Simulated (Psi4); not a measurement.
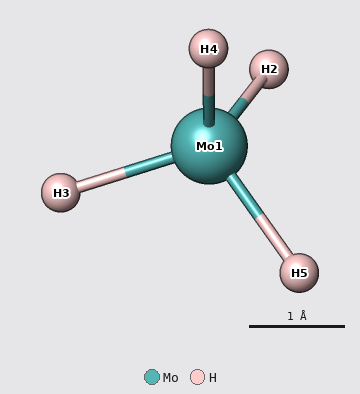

**Figure 1.** The structure (ball-and-stick view, seen at a tilt; atoms are numbered from 1 in the order of the input). Sticks mark near contacts.

**Property calculation of MoH4 (part 1 of 2)**

System: MoH4, multiplicity 3.
Method: OLCCD/3-21G, ROHF (Psi4 1.11).

The geometry comes from this level: GFN2-xTB.

**Output**
```
Psi4 1.11 release

   => Loading Basis Set <=

    Name: 3-21G
    Role: ORBITAL
    Keyword: BASIS

         ---------------------------------------------------------
                                   SCF
                             ROHF Reference
                        1 Threads,   1525 MiB Core
         ---------------------------------------------------------

  ==> Geometry <==

    Molecular point group: c1
    Full point group: C1

    Geometry (in Bohr), charge = 0, multiplicity = 3:

       Center              X                  Y                   Z               Mass
    ------------   -----------------  -----------------  -----------------  -----------------
         MO           0.001814140000    -0.000661400000    -0.000170080000    97.905404820000
         H            0.017461070000    -0.031766300000     3.160510250000     1.007825032230
         H            2.975562760000     0.020862580000    -1.073005390000     1.007825032230
         H           -1.503825150000     2.586279170000    -1.016672660000     1.007825032230
         H           -1.491012810000    -2.574714050000    -1.070681030000     1.007825032230

  Running in c1 symmetry.

  Rotational constants: A =      2.24295  B =      2.24098  C =      2.23951 [cm^-1]
  Rotational constants: A =  67241.88586  B =  67182.88596  C =  67138.93084 [MHz]
  Nuclear repulsion =   54.302762736687313

  Charge       = 0
  Multiplicity = 3
  Electrons    = 46
  Nalpha       = 24
  Nbeta        = 22

  ==> Algorithm <==

  SCF Algorithm Type is DF.
  DIIS enabled.
  MOM enabled.
  Fractional occupation disabled.
  Guess Type is SAD.
  Energy threshold   = 1.00e-08
  Density threshold  = 1.00e-08
  Integral threshold = 1.00e-12

  ==> Primary Basis <==

  Basis Set: 3-21G
    Blend: 3-21G
    Number of shells: 22
    Number of basis functions: 47
    Number of Cartesian functions: 47
    Spherical Harmonics?: false
    Max angular momentum: 2

   => Loading Basis Set <=

    Name: (3-21G AUX)
    Role: JKFIT
    Keyword: DF_BASIS_SCF

  ==> Integral Setup <==

  DFHelper Memory: AOs need 0.011 GiB; user supplied 1.118 GiB.
  SCF_SUBTYPE=INCORE selected. In-core MEM_DF algorithm will be used.
  Using in-core AOs.

  ==> MemDFJK: Density-Fitted J/K Matrices <==

    J tasked:                   Yes
    K tasked:                   Yes
    wK tasked:                   No
    Memory [MiB]:              1144
    Algorithm:                 Core
    Schwarz Cutoff:           1E-12
    Mask sparsity (%):       0.0000
    Fitting Condition:        1E-10

   => Auxiliary Basis Set <=

  Basis Set: (3-21G AUX)
    Blend: DEF2-UNIVERSAL-JKFIT
    Number of shells: 73
    Number of basis functions: 464
    Number of Cartesian functions: 464
    Spherical Harmonics?: false
    Max angular momentum: 6

  Minimum eigenvalue in the overlap matrix is 1.4727834253E-03.
  Reciprocal condition number of the overlap matrix is 2.7378152135E-04.
    Using symmetric orthogonalization.

  ==> Pre-Iterations <==

  SCF Guess: Superposition of Atomic Densities via on-the-fly atomic UHF (no occupation information).

   -------------------------
    Irrep   Nso     Nmo
   -------------------------
     A         47      47
   -------------------------
    Total      47      47
   -------------------------

  ==> Iterations <==

                           Total Energy        Delta E     RMS |[F,P]|

   @DF-ROHF iter SAD: -3974.17081918313761   -3.97417e+03   0.00000e+00
   @DF-ROHF iter   1: -3975.58306273726066   -1.41224e+00   1.01355e-02 DIIS
   @DF-ROHF iter   2: -3974.63942185751512    9.43641e-01   1.48450e-02 DIIS
   @DF-ROHF iter   3: -3975.74759690611882   -1.10818e+00   3.93365e-03 DIIS
   @DF-ROHF iter   4: -3975.79601723630003   -4.84203e-02   9.25676e-04 DIIS
   @DF-ROHF iter   5: -3975.80079977899823   -4.78254e-03   3.48574e-04 DIIS/MOM
   @DF-ROHF iter   6: -3975.80167397973082   -8.74201e-04   2.44004e-05 DIIS/MOM
   @DF-ROHF iter   7: -3975.80167851480428   -4.53507e-06   1.27864e-05 DIIS/MOM
   @DF-ROHF iter   8: -3975.80167910912678   -5.94323e-07   4.62074e-06 DIIS/MOM
   @DF-ROHF iter   9: -3975.80167920294843   -9.38217e-08   6.82634e-07 DIIS/MOM
   @DF-ROHF iter  10: -3975.80167920895883   -6.01040e-09   2.75355e-07 DIIS/MOM
   @DF-ROHF iter  11: -3975.80167920994700   -9.88166e-10   8.27553e-08 DIIS/MOM
   @DF-ROHF iter  12: -3975.80167921001657   -6.95763e-11   2.29375e-08 DIIS/MOM
   @DF-ROHF iter  13: -3975.80167921002430   -7.73070e-12   3.98681e-09 DIIS/MOM
  Energy and wave function converged.

  ==> Post-Iterations <==

    Orbital Energies [Eh]
    ---------------------

    Doubly Occupied:

       1A   -734.898776     2A   -102.561448     3A    -94.454625
       4A    -94.454614     5A    -94.454563     6A    -19.237866
       7A    -15.794124     8A    -15.794095     9A    -15.794077
      10A     -9.257212    11A     -9.256762    12A     -9.249788
      13A     -9.248630    14A     -9.248087    15A     -3.031510
      16A     -1.911416    17A     -1.911400    18A     -1.911386
      19A     -0.465927    20A     -0.463207    21A     -0.463110
      22A     -0.463020

    Singly Occupied:

      23A     -0.170127    24A     -0.170115

    Virtual:

      25A      0.025244    26A      0.025257    27A      0.025269
      28A      0.079023    29A      0.124371    30A      0.124407
      31A      0.124439    32A      0.309533    33A      0.309960
      34A      0.310057    35A      0.310260    36A      0.501965
      37A      0.970315    38A      0.970371    39A      1.142081
      40A      1.142111    41A      1.142332    42A      1.402287
      43A      1.402773    44A      1.403038    45A      1.417445
      46A      2.603668    47A    126.786133

    Final Occupation by Irrep:
              A
    DOCC [    22 ]
    SOCC [     2 ]
    NA   [    24 ]
    NB   [    22 ]

  @DF-ROHF Final Energy: -3975.80167921002430

   => Energetics <=

    Nuclear Repulsion Energy =             54.3027627366873133
    One-Electron Energy =               -5570.6377605294983368
    Two-Electron Energy =                1540.5333185827864781
    Total Energy =                      -3975.8016792100243038

Computation Completed

Properties will be evaluated at   0.000000,   0.000000,   0.000000 [a0]

Properties computed using the SCF density matrix

 Multipole Moments:

 ------------------------------------------------------------------------------------
     Multipole            Electronic (a.u.)      Nuclear  (a.u.)        Total (a.u.)
 ------------------------------------------------------------------------------------

 L = 1.  Multiply by 2.5417464519 to convert [e a0] to [Debye]
 Dipole X            :         -0.0715684            0.0743797            0.0028113
 Dipole Y            :          0.0264112           -0.0271174           -0.0007062
 Dipole Z            :          0.0066987           -0.0069922           -0.0002935
 Magnitude           :                                                    0.0029135

 ------------------------------------------------------------------------------------

	total time  =          1 seconds =       0.02 minutes
 MINTS: Wrapper to libmints.

   Calculation information:
      Number of threads:                 1
      Number of atoms:                   5
      Number of AO shells:              22
      Number of SO shells:              22
      Number of primitives:             45
      Number of atomic orbitals:        47
      Number of basis functions:        47

      Number of irreps:                  1
      Integral cutoff                 1.00e-12
      Number of functions per irrep: [  47 ]

 OEINTS: Overlap, kinetic, potential, dipole, and quadrupole integrals
         stored in file 35.

      Computing two-electron integrals...done
      Computed 374538 non-zero two-electron integrals.
        Stored in file 33.

  Module OCC Options:
  ----------------------------------------------------------------------------
  ACTIVE                        => (empty)
  BASIS_RELATIVISTIC            => (empty)
  BENCH                         => (empty)
  CACHELEVEL                    => (empty)
  CCL_ENERGY                    => (empty)
  CC_MAXITER                    => (empty)
  CC_TYPE                       => CONV            !
  CEPA_OS_SCALE                 => (empty)
  CEPA_SOS_SCALE                => (empty)
  CEPA_SS_SCALE                 => (empty)
  CEPA_TYPE                     => (empty)
  CI_TYPE                       => (empty)
  CUBEPROP_BASIS_FUNCTIONS      => (empty)
  CUBEPROP_FILEPATH             => (empty)
  CUBEPROP_ISOCONTOUR_THRESHOLD => (empty)
  CUBEPROP_ORBITALS             => (empty)
  CUBEPROP_TASKS                => (empty)
  CUBIC_BASIS_TOLERANCE         => (empty)
  CUBIC_BLOCK_MAX_POINTS        => (empty)
  CUBIC_GRID_OVERAGE            => (empty)
  CUBIC_GRID_SPACING            => (empty)
  CUTOFF                        => (empty)
  DDX                           => (empty)
  DEBUG                         => (empty)
  DERTYPE                       => (empty)
  DF_BASIS_CC                   => (empty)
  DIE_IF_NOT_CONVERGED          => (empty)
  DIIS_MAX_VECS                 => (empty)
  DIIS_MIN_VECS                 => (empty)
  DKH_ORDER                     => (empty)
  DOCC                          => (empty)
  DO_DIIS                       => (empty)
  DO_LEVEL_SHIFT                => (empty)
  DO_SCS                        => (empty)
  DO_SOS                        => (empty)
  E3_SCALE                      => (empty)
  EA_POLES                      => (empty)
  EKT_EA                        => (empty)
  EKT_IP                        => (empty)
  EP_EA_POLES                   => (empty)
  EP_IP_POLES                   => (empty)
  EP_MAXITER                    => (empty)
  EXTERNAL_POTENTIAL_SYMMETRY   => (empty)
  E_CONVERGENCE                 => 1e-06           !
  FREEZE_CORE                   => (empty)
  FREEZE_CORE_POLICY            => (empty)
  FROZEN_DOCC                   => (empty)
  FROZEN_UOCC                   => (empty)
  INTEGRAL_PACKAGE              => (empty)
  IP_POLES                      => (empty)
  LEVEL_SHIFT                   => (empty)
  LITERAL_CFOUR                 => (empty)
  LS_THC_BASIS_TOLERANCE        => (empty)
  LS_THC_DF                     => (empty)
  LS_THC_PRUNING_SCHEME         => (empty)
  LS_THC_RADIAL_POINTS          => (empty)
  LS_THC_SPHERICAL_POINTS       => (empty)
  LS_THC_S_EPSILON              => (empty)
  LS_THC_WEIGHTS_TOLERANCE      => (empty)
  MAT_NUM_COLUMN_PRINT          => (empty)
  MAX_MOGRAD_CONVERGENCE        => (empty)
  MAX_RADIAL_MOMENT             => (empty)
  MBIS_D_CONVERGENCE            => (empty)
  MBIS_MAXITER                  => (empty)
  MBIS_PRUNING_SCHEME           => (empty)
  MBIS_RADIAL_POINTS            => (empty)
  MBIS_SPHERICAL_POINTS         => (empty)
  MOGRAD_DAMPING                => (empty)
  MOLDEN_WITH_VIRTUAL           => (empty)
  MO_MAXITER                    => (empty)
  MO_READ                       => (empty)
  MO_STEP_MAX                   => (empty)
  MO_WRITE                      => (empty)
  MP2_OS_SCALE                  => (empty)
  MP2_SOS_SCALE                 => (empty)
  MP2_SOS_SCALE2                => (empty)
  MP2_SS_SCALE                  => (empty)
  MP2_TYPE                      => (empty)
  MP_TYPE                       => (empty)
  NAT_ORBS                      => (empty)
  NUM_FROZEN_DOCC               => (empty)
  NUM_FROZEN_UOCC               => (empty)
  NUM_GPUS                      => (empty)
  OCC_ORBS_PRINT                => (empty)
  OEPROP                        => (empty)
  OPT_METHOD                    => (empty)
  ORBITAL_OPTIMIZER_PACKAGE     => (empty)
  ORB_OPT                       => TRUE            !
  ORB_RESP_SOLVER               => (empty)
  ORTH_TYPE                     => (empty)
  OS_SCALE                      => (empty)
  PARENT_SYMMETRY               => (empty)
  PCG_BETA_TYPE                 => (empty)
  PCG_CONVERGENCE               => (empty)
  PCG_MAXITER                   => (empty)
  PCM                           => (empty)
  PE                            => (empty)
  PRINT                         => (empty)
  PRINT_NOONS                   => (empty)
  PROPERTIES                    => (empty)
  PROPERTIES_ORIGIN             => (empty)
  PUREAM                        => (empty)
  QC_MODULE                     => (empty)
  RAS1                          => (empty)
  RAS2                          => (empty)
  RAS3                          => (empty)
  RAS4                          => (empty)
  RELATIVISTIC                  => (empty)
  RELAXED                       => (empty)
```

Cost: the Psi4 run behind this (5 atoms in its input) needed 17 s on one thread of Intel Xeon 6975P-C (Granite Rapids). The command was `psi4 input.in input.out -n 1`. The host was shared with other jobs, which can slow a run.
